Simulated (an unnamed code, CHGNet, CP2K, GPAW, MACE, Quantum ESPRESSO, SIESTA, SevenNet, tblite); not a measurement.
**BeSe(110)/BP(110) interface (50 atoms) in CP2K**

Wanted: CP2K inputs and outputs for BeSe(110)/BP(110) interface (50 atoms), checked against a plane-wave reference.

Main program and level: CP2K 2026.2; the method is named at each step.

**1. Set-up**

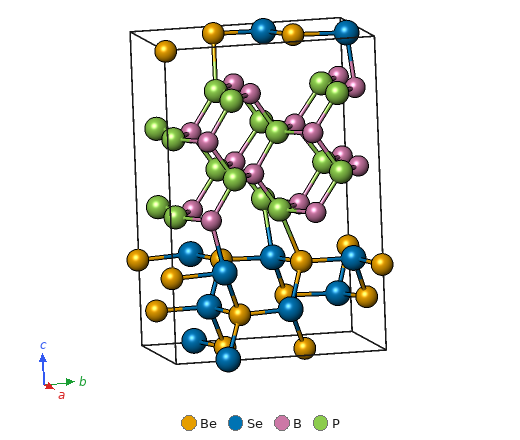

The cell as given, from the side, with the c axis up (beryllium orange, selenium blue, boron pink, phosphorus green). Bonds to atoms that aren't drawn are left out. Some periodic images of atoms are drawn too.

The cell holds 50 atoms: 9 Be, 9 Se, 16 B and 16 P. Its edges and angles: a = 6.294 Å, b = 8.901 Å, c = 13.071 Å, α = 90.0°, β = 90.0°, γ = 90.0°. Zinc-blende BeSe(110), 3 repeat layers, 3 surface cells, strained +0.00 and -0.00 %; zinc-blende BP(110), 4 layers, 4 cells, -1.93 and -1.93 %; outer planes 2.26 Å apart and 2.29 Å at the second interface of the periodic stack; not relaxed, displaced by a Gaussian of 0.02 Å. Then every atom was moved at random, 0.03 Å r.m.s. a Cartesian component. Regions: BeSe, 18 atoms (9 Be and 9 Se); BP, 32 atoms (16 B and 16 P). The structure's axis is c.

The yardstick, on the same geometry:

- method: Kohn-Sham DFT, PBE, PAW, plane waves (unnamed code); cutoff 420 eV, Γ point, fermi-dirac smearing of 0.05 eV; PAW set soft_2
- r.m.s. force component: 0.9533 eV/Å
- longest force: 3.837 eV/Å
- pressure: 2.134 GPa
- SCF cycles: 10
- time: 3.9 s on 4 threads of Intel Xeon Platinum 8559C (Emerald Rapids), shared host
- CPU time: 11 s

**2. PBE, DZVP-MOLOPT-SR, 600/50 Ry, diagonalisation**

Method: Kohn-Sham DFT, PBE, GTH-PBE pseudopotentials, Gaussian and plane waves, DZVP-MOLOPT-SR-GTH, diagonalisation.

input.inp reads:

```
&GLOBAL
  PROJECT cell
  RUN_TYPE ENERGY_FORCE
  PRINT_LEVEL LOW
&END GLOBAL
&FORCE_EVAL
  METHOD QS
  STRESS_TENSOR ANALYTICAL
  &DFT
    BASIS_SET_FILE_NAME BASIS_MOLOPT
    POTENTIAL_FILE_NAME GTH_POTENTIALS
    &MGRID
      CUTOFF 600
      REL_CUTOFF 50
      NGRIDS 5
    &END MGRID
    &QS
      EPS_DEFAULT 1.0E-12
    &END QS
    &SCF
      SCF_GUESS ATOMIC
      EPS_SCF 5.0E-06
      MAX_SCF 200
      ADDED_MOS 23
      &DIAGONALIZATION
        ALGORITHM STANDARD
      &END DIAGONALIZATION
      &SMEAR ON
        METHOD FERMI_DIRAC
        ELECTRONIC_TEMPERATURE [K] 580
      &END SMEAR
      &MIXING
        METHOD BROYDEN_MIXING
        ALPHA 0.15
        NBROYDEN 12
      &END MIXING
      &PRINT
        &RESTART OFF
        &END RESTART
      &END PRINT
    &END SCF
    &XC
      &XC_FUNCTIONAL PBE
      &END XC_FUNCTIONAL
    &END XC
    &PRINT
      &MULLIKEN ON
      &END MULLIKEN
      &HIRSHFELD ON
        SHAPE_FUNCTION DENSITY
      &END HIRSHFELD
      &MO ON
        EIGENVALUES T
        OCCUPATION_NUMBERS T
        MO_INDEX_RANGE 98 121
        &EACH
          QS_SCF 0
        &END EACH
        ADD_LAST NUMERIC
      &END MO
    &END PRINT
  &END DFT
  &SUBSYS
    &CELL
      A 6.29400 0.00000 0.00000
      B 0.00000 8.90100 0.00000
      C 0.00000 0.00000 13.07122
    &END CELL
    &TOPOLOGY
      COORD_FILE_NAME structure.xyz
      COORD_FILE_FORMAT XYZ
    &END TOPOLOGY
    &KIND Be
      BASIS_SET DZVP-MOLOPT-SR-GTH-q4
      POTENTIAL GTH-PBE-q4
    &END KIND
    &KIND Se
      BASIS_SET DZVP-MOLOPT-SR-GTH-q6
      POTENTIAL GTH-PBE-q6
    &END KIND
    &KIND B
      BASIS_SET DZVP-MOLOPT-SR-GTH-q3
      POTENTIAL GTH-PBE-q3
    &END KIND
    &KIND P
      BASIS_SET DZVP-MOLOPT-SR-GTH-q5
      POTENTIAL GTH-PBE-q5
    &END KIND
  &END SUBSYS
  &PRINT
    &FORCES ON
    &END FORCES
    &STRESS_TENSOR ON
    &END STRESS_TENSOR
  &END PRINT
&END FORCE_EVAL
```

structure.xyz reads:

```xyz
50

Be 4.24046 5.92299 0.01176
Se 2.10333 5.16035 13.02429
Be 1.05443 5.92237 1.84343
Se 5.26676 5.15688 1.82304
Be 4.17494 5.93020 3.62583
Se 2.08999 5.19169 3.58949
Be 2.18641 3.01468 13.07109
Se 0.00151 2.21039 0.04993
Be 5.24158 3.00311 1.72802
Se 3.18948 2.18146 1.86513
Be 2.11063 3.01940 3.63903
Se 6.28519 2.20237 3.66582
Be 6.25189 0.06667 13.02390
Se 4.25009 8.18883 13.01580
Be 3.12176 8.87065 1.83154
Se 1.06004 8.12305 1.77507
Be 6.27298 8.86709 3.56034
Se 4.22397 8.12902 3.63040
B 6.13105 6.17738 5.89329
P 4.53357 0.60812 5.86310
B 4.57007 8.40050 7.49020
P 6.07742 7.32641 7.50066
B 6.06351 6.19465 9.20384
P 4.53155 0.63802 9.11430
B 4.55069 8.39053 10.75866
P 6.07661 7.28609 10.78493
B 3.02200 6.19590 5.87094
P 1.37555 0.58978 5.89721
B 1.41508 8.44206 7.50732
P 2.90833 7.34119 7.52392
B 3.01778 6.12798 9.18881
P 1.33905 0.65431 9.15378
B 1.44277 8.39720 10.83343
P 3.01552 7.31653 10.81016
B 6.08082 1.76071 5.83159
P 4.45452 5.03387 5.88153
B 4.53640 3.97261 7.44785
P 6.10619 2.81548 7.49347
B 6.14068 1.72902 9.12162
P 4.47510 5.04829 9.11940
B 4.49612 3.96602 10.78559
P 6.04696 2.81343 10.75722
B 2.91488 1.69057 5.89002
P 1.37763 5.04295 5.95290
B 1.35371 3.91119 7.56000
P 2.90575 2.81886 7.51216
B 2.94849 1.74638 9.11495
P 1.35692 5.09956 9.16515
B 1.35585 3.98008 10.80323
P 2.91658 2.87128 10.77278
```

On the command line:

```sh
OMP_NUM_THREADS=2 cp2k.psmp -i input.inp > output.txt
```

Numbers of over 12 decimals in the logs are rounded to 6 here.

Output:

```text
CP2K| version string:                                       CP2K version 2026.2
 CP2K| Input file name                                                 input.inp
 GLOBAL| Basis set file name                                        BASIS_MOLOPT
 GLOBAL| Potential file name                                      GTH_POTENTIALS
 GLOBAL| Run type                                                   ENERGY_FORCE
 GLOBAL| Total number of message passing processes                             1
 GLOBAL| Number of threads for this process                                    2
 TOTAL NUMBERS AND MAXIMUM NUMBERS
  Total number of            - Atomic kinds:                                   4
                             - Atoms:                                         50
                             - Shell sets:                                    50
                             - Shells:                                       241
                             - Primitive Cartesian functions:                218
                             - Cartesian basis functions:                    628
                             - Spherical basis functions:                    587
  Maximum angular momentum of- Orbital basis functions:                        2
                             - Local part of the GTH pseudopotential:          6
                             - Non-local part of the GTH pseudopotential:      4
 SCF PARAMETERS         Density guess:                                    ATOMIC
                        max_scf:                                             200
                        eps_scf:                                        5.00E-06
                        added MOs                                        23    0
                        Mixing method:                            BROYDEN_MIXING
                                                charge density mixing in g-space
                        Smear method:                                FERMI_DIRAC
                        Electronic temperature [K]:                        580.0
                        Electronic temperature [a.u.]:                  1.84E-03
                        Accuracy threshold:                             1.00E-10
 Extrapolation method: initial_guess
 Number of electrons:                                                        218
 Number of occupied orbitals:                                                109
 Number of molecular orbitals:                                               132
 Number of orbital functions:                                                587
 Number of independent orbital functions:                                    587
 SCF WAVEFUNCTION OPTIMIZATION
  Step     Update method      Convergence         Total energy    Change
     1 NoMix/Diag. 0.15E+00     1.54583587      -372.8264688096 -3.73E+02
     2 Broy./Diag. 0.15E+00     0.13236396      -362.4825100112  1.03E+01
     3 Broy./Diag. 0.15E+00     0.51261290      -364.6987360064 -2.22E+00
     4 Broy./Diag. 0.15E+00     0.08666525      -365.2218699390 -5.23E-01
[...]
20 Broy./Diag. 0.15E+00     0.00000688      -367.4705926309 -1.16E-04
    21 Broy./Diag. 0.15E+00     0.00000449      -367.4706653332 -7.27E-05
  *** SCF run converged in    21 steps ***
  Electronic density on regular grids:       -217.9999999999        0.0000000001
  Core density on regular grids:              217.9999999996       -0.0000000004
  Total charge density on r-space grids:       -0.0000000003
  Total charge density g-space grids:          -0.0000000003
  Overlap energy of the core charge distribution:               3.54773e-07
  Self energy of the core charge distribution:               -663.567638
  Core Hamiltonian energy:                                    134.421569
  Hartree energy:                                             250.541991
  Exchange-correlation energy:                                -88.859377
  Electronic entropic energy:                                  -0.00721052
  Fermi energy:                                                 0.218805
  Total energy:                                              -367.470665
  Total energy (extrapolated to T->0):                       -367.467060
 MO| EIGENVALUES AND OCCUPATION NUMBERS
 MO|
 MO|  Index      Eigenvalue [a.u.]        Eigenvalue [eV]             Occupation
 MO|     98               0.150562               4.097002               2.000000
 MO|     99               0.152363               4.145997               2.000000
 MO|    100               0.157221               4.278198               2.000000
[...]
MO|    120               0.300500               8.177012               0.000000
 MO|    121               0.309315               8.416884               0.000000
 MO| Sum:                                                             218.000000
 MO| E(Fermi):            0.218805 a.u.          5.953982 eV
 !-----------------------------------------------------------------------------!
                     Mulliken Population Analysis
 #  Atom  Element  Kind  Atomic population                           Net charge
       1     Be       1          3.684633                              0.315367
       2     Se       2          6.170492                             -0.170492
       3     Be       1          3.732001                              0.267999
[...]
49     B        3          3.180644                             -0.180644
      50     P        4          4.896182                              0.103818
 # Total charge                            218.000000                  0.000000
 !-----------------------------------------------------------------------------!
 !-----------------------------------------------------------------------------!
                           Hirshfeld Charges
  #Atom  Element  Kind  Ref Charge     Population                    Net charge
      1       Be     1       4.000          3.898                         0.102
      2       Se     2       6.000          6.036                        -0.036
      3       Be     1       4.000          3.943                         0.057
[...]
49       B      3       3.000          3.041                        -0.041
     50       P      4       5.000          5.005                        -0.005
  Total Charge                                                           -0.000
 !-----------------------------------------------------------------------------!
 ENERGY| Total FORCE_EVAL ( QS ) energy [hartree]           -367.470724
 FORCES| Atomic forces [hartree/bohr]
 FORCES|   Atom     x               y               z               |f|
 FORCES|      1 -3.04037058E-03 -1.88022884E-04 -2.20418001E-02   2.22512956E-02
 FORCES|      2 -7.66385662E-03 -1.66000720E-03 -1.29039305E-02   1.50997267E-02
 FORCES|      3 -1.19662307E-02  6.05100201E-03 -1.30593607E-02   1.87176976E-02
[...]
FORCES|     49  7.28465463E-04 -2.05221442E-02 -2.39078090E-02   3.15162243E-02
 FORCES|     50  4.50827203E-03  1.48531471E-02  3.31576668E-02   3.66110825E-02
 FORCES| Sum     6.75874293E-04  1.06823419E-02 -2.46401297E-03
 FORCES| Total atomic force                                       1.09836512E-02
 STRESS| Analytical stress tensor [bar]
 STRESS|                        x                   y                   z
 STRESS|      x        9.55210733058E+04  -2.12905413272E+04  -1.12171702792E+03
 STRESS|      y       -2.12905413272E+04   1.60544243077E+04  -5.24783862698E+03
 STRESS|      z       -1.12171702792E+03  -5.24783862698E+03  -3.34730272014E+04
 STRESS| 1/3 Trace                                             2.60341568040E+04
```

Banners, paths, timers and routine set-up lines are dropped from the logs unmarked, and long logs keep their key lines alone; longer cuts are marked.

Against the reference:

```
r.m.s. force component                  : 0.9767 eV/Å
r.m.s. difference of force components   : 46.6 meV/Å
longest difference of force vectors     : 186.3 meV/Å
force difference over r.m.s. force      : 4.889 %
slope of forces against the reference's : 1.024
correlation of force components         : 0.9991
pressure                                : 2.603 GPa
pressure difference                     : 0.469 GPa
```

Length of the force difference by element (eV/Å):

```csv
element,atoms,mean,most
B,16,0.065,0.13
Be,9,0.10,0.19
P,16,0.066,0.14
Se,9,0.057,0.11
```

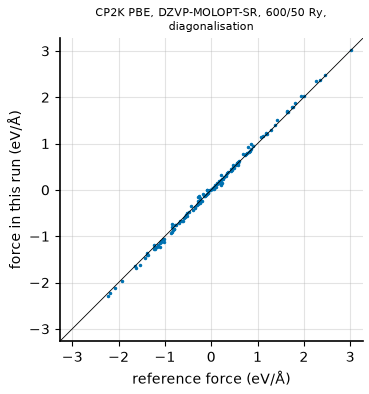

Force components against those of the reference; the line marks equality.

A closer look about P36, whose charge lies farthest from its element's mean: 13 atoms, nearest first, numbered in the order of the input, with positions taken from that point.

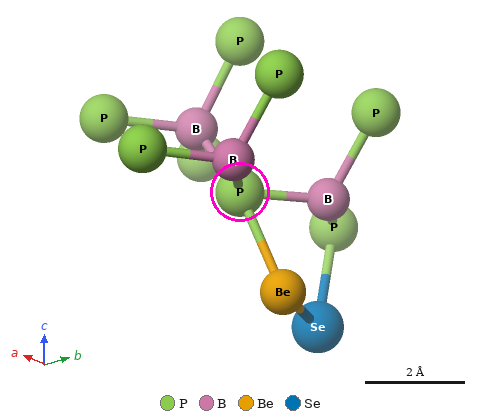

The atoms of the table, within 3.3 Å (arrows a, b, c point along x, y, z); some may hide others; the central atom is ringed.

```csv
atom,x,y,z,distance (Å),bonds,Hirshfeld charge (e),Fx,Fy,Fz (eV/Å)
P36,0.00,0.00,0.00,0.00,3,-0.02,2.49,2.02,-2.29
B27,-1.43,1.16,-0.01,1.84,3,-0.06,-2.11,-1.14,2.36
B37,0.08,-1.06,1.57,1.89,4,-0.11,-0.71,-1.28,1.22
B19,1.68,1.14,0.01,2.03,3,-0.08,-1.24,-1.47,1.50
Be5,-0.28,0.90,-2.26,2.44,3,0.08,-0.01,-0.55,0.82
P44,-3.08,0.01,0.07,3.08,4,0.09,0.88,1.68,0.53
P46,-1.55,-2.22,1.63,3.16,4,0.10,1.21,0.39,-1.10
P38,1.65,-2.22,1.61,3.20,4,0.13,-1.20,1.16,-0.85
P44,3.22,0.01,0.07,3.22,4,0.09,0.88,1.68,0.53
P30,-1.55,2.31,1.64,3.23,4,0.12,1.78,-0.67,-0.55
P40,0.02,0.01,3.24,3.24,4,0.09,2.37,-0.51,0.42
P22,1.62,2.29,1.62,3.24,4,0.10,1.80,-0.81,-0.08
Se6,-2.36,0.16,-2.29,3.30,4,0.00,0.06,0.03,-0.93
```

Forces lie 4.9 % from the reference's.

The forces add up to 0.56 eV/Å instead of zero, usually a sign of too coarse a grid.

**3. PBE, TZVP-UZH, 600/50 Ry, diagonalisation**

Method: Kohn-Sham DFT, PBE, GTH-PBE pseudopotentials, Gaussian and plane waves, TZVP-MOLOPT (UZH set), diagonalisation.

input.inp: that of step 2 with these lines changed.

```diff
@@ -9,4 +9,4 @@
   &DFT
-    BASIS_SET_FILE_NAME BASIS_MOLOPT
-    POTENTIAL_FILE_NAME GTH_POTENTIALS
+    BASIS_SET_FILE_NAME BASIS_MOLOPT_UZH
+    POTENTIAL_FILE_NAME POTENTIAL_UZH
     &MGRID
@@ -23,3 +23,3 @@
       MAX_SCF 200
-      ADDED_MOS 23
+      ADDED_MOS 22
       &DIAGONALIZATION
@@ -54,3 +54,3 @@
         OCCUPATION_NUMBERS T
-        MO_INDEX_RANGE 98 121
+        MO_INDEX_RANGE 89 112
         &EACH
@@ -68,12 +68,35 @@
     &END CELL
-    &TOPOLOGY
-      COORD_FILE_NAME structure.xyz
-      COORD_FILE_FORMAT XYZ
-    &END TOPOLOGY
+    &COORD
+      Be 4.24046 5.92299 0.01176
+      Se 2.10333 5.16035 13.02429
+      Be 1.05443 5.92237 1.84343
+      Se 5.26676 5.15688 1.82304
+      Be 4.17494 5.93020 3.62583
+      Se 2.08999 5.19169 3.58949
+      Be 2.18641 3.01468 13.07109
+      Se 0.00151 2.21039 0.04993
+      Be 5.24158 3.00311 1.72802
+      Se 3.18948 2.18146 1.86513
+      Be 2.11063 3.01940 3.63903
+      Se 6.28519 2.20237 3.66582
+      Be 6.25189 0.06667 13.02390
+      Se 4.25009 8.18883 13.01580
+      Be 3.12176 8.87065 1.83154
+      Se 1.06004 8.12305 1.77507
+      Be 6.27298 8.86709 3.56034
+      Se 4.22397 8.12902 3.63040
+      B 6.13105 6.17738 5.89329
+      P 4.53357 0.60812 5.86310
+[... 26 atom lines left out ...]
+      B 2.94849 1.74638 9.11495
+      P 1.35692 5.09956 9.16515
+      B 1.35585 3.98008 10.80323
+      P 2.91658 2.87128 10.77278
+    &END COORD
     &KIND Be
-      BASIS_SET DZVP-MOLOPT-SR-GTH-q4
-      POTENTIAL GTH-PBE-q4
+      BASIS_SET TZVP-MOLOPT-PBE-GTH-q2
+      POTENTIAL GTH-PBE-q2
     &END KIND
     &KIND Se
-      BASIS_SET DZVP-MOLOPT-SR-GTH-q6
+      BASIS_SET TZVP-MOLOPT-PBE-GTH-q6
       POTENTIAL GTH-PBE-q6
@@ -81,3 +104,3 @@
     &KIND B
-      BASIS_SET DZVP-MOLOPT-SR-GTH-q3
+      BASIS_SET TZVP-MOLOPT-PBE-GTH-q3
       POTENTIAL GTH-PBE-q3
@@ -85,3 +108,3 @@
     &KIND P
-      BASIS_SET DZVP-MOLOPT-SR-GTH-q5
+      BASIS_SET TZVP-MOLOPT-PBE-GTH-q5
       POTENTIAL GTH-PBE-q5
```

On the command line:

```sh
OMP_NUM_THREADS=1 mpirun -np 4 cp2k.psmp -i input.inp > output.txt
```

Output:

```text
CP2K| version string:                                       CP2K version 2026.2
 CP2K| Input file name                                                 input.inp
 GLOBAL| Basis set file name                                    BASIS_MOLOPT_UZH
 GLOBAL| Potential file name                                       POTENTIAL_UZH
 GLOBAL| Run type                                                   ENERGY_FORCE
 GLOBAL| Total number of message passing processes                             4
 GLOBAL| Number of threads for this process                                    1
 TOTAL NUMBERS AND MAXIMUM NUMBERS
  Total number of            - Atomic kinds:                                   4
                             - Atoms:                                         50
[... lines left out ...]
                        Smear method:                                FERMI_DIRAC
[... lines left out ...]
 Number of electrons:                                                        200
[... lines left out ...]
  Step     Update method    Convergence         Total energy    Change
[... lines left out ...]
  *** SCF run converged in    21 steps ***
[... lines left out ...]
  Fermi energy:                                                 0.208817
  Total energy:                                              -245.615328
  Total energy (extrapolated to T->0):                       -245.611793
[... lines left out ...]
 MO| E(Fermi):            0.208817 a.u.          5.682193 eV
[... lines left out ...]
 !-----------------------------------------------------------------------------!
 !-----------------------------------------------------------------------------!
                           Hirshfeld Charges
  #Atom  Element  Kind  Ref Charge     Population                    Net charge
      1       Be     1       2.000          1.910                         0.090
      2       Se     2       6.000          6.029                        -0.029
      3       Be     1       2.000          1.951                         0.049
[...]
49       B      3       3.000          3.041                        -0.041
     50       P      4       5.000          5.003                        -0.003
  Total Charge                                                           -0.000
 !-----------------------------------------------------------------------------!
 ENERGY| Total FORCE_EVAL ( QS ) energy [hartree]           -245.615388
 FORCES| Atomic forces [hartree/bohr]
 FORCES|   Atom     x               y               z               |f|
 FORCES|      1 -3.82135600E-03 -2.79875002E-03 -2.06830632E-02   2.12185029E-02
 FORCES|      2 -7.49081042E-03 -2.88688509E-03 -1.35708750E-02   1.57675298E-02
 FORCES|      3 -1.15474683E-02  4.06000378E-03 -1.14309165E-02   1.67479403E-02
[...]
FORCES|     49  9.31825437E-04 -2.07222474E-02 -2.40552815E-02   3.17637593E-02
 FORCES|     50  4.54054562E-03  1.51627114E-02  3.16613942E-02   3.53972916E-02
 FORCES| Sum     9.50087678E-06 -3.28716682E-06  7.91428389E-06
 FORCES| Total atomic force                                       1.27948433E-05
 STRESS| Analytical stress tensor [bar]
 STRESS|                        x                   y                   z
 STRESS|      x        8.91784211140E+04  -2.10054055269E+04  -9.76327467651E+02
 STRESS|      y       -2.10054055269E+04   1.19389416794E+04  -5.20323939055E+03
 STRESS|      z       -9.76327467651E+02  -5.20323939055E+03  -3.69689887569E+04
 STRESS| 1/3 Trace                                             2.13827913455E+04
```

Compared with the plane-wave run:

| Item | Value |
| --- | --- |
| r.m.s. force component | 0.9683 eV/Å |
| r.m.s. difference of force components | 43.39 meV/Å |
| longest difference of force vectors | 165.6 meV/Å |
| force difference over r.m.s. force | 4.552 % |
| slope of forces against the reference's | 1.015 |
| correlation of force components | 0.9991 |
| pressure | 2.138 GPa |
| pressure difference | 0.0039 GPa |

Against the first run (4.9 %), the force difference from the reference is 4.6 %, with 751 basis functions against 587; this set comes with other potentials too, so the change isn't the basis's alone.

[end of part 1 of 4]

[Also dropped from logs without a mark: logging warnings of Python, and SIESTA's first energy breakdown and zero terms.]

[Logs are printed without paths, hosts, clocks, repeated set-up lines and the standing remarks that a program may print on its own settings, such as how far it seeks lower states.]

[Hosts, paths, dates, database ids (printed as entryN), source tags and the programs' standing remarks are cut or masked in the printed files.]

[This study's Quantum ESPRESSO runs used version 7.5.]
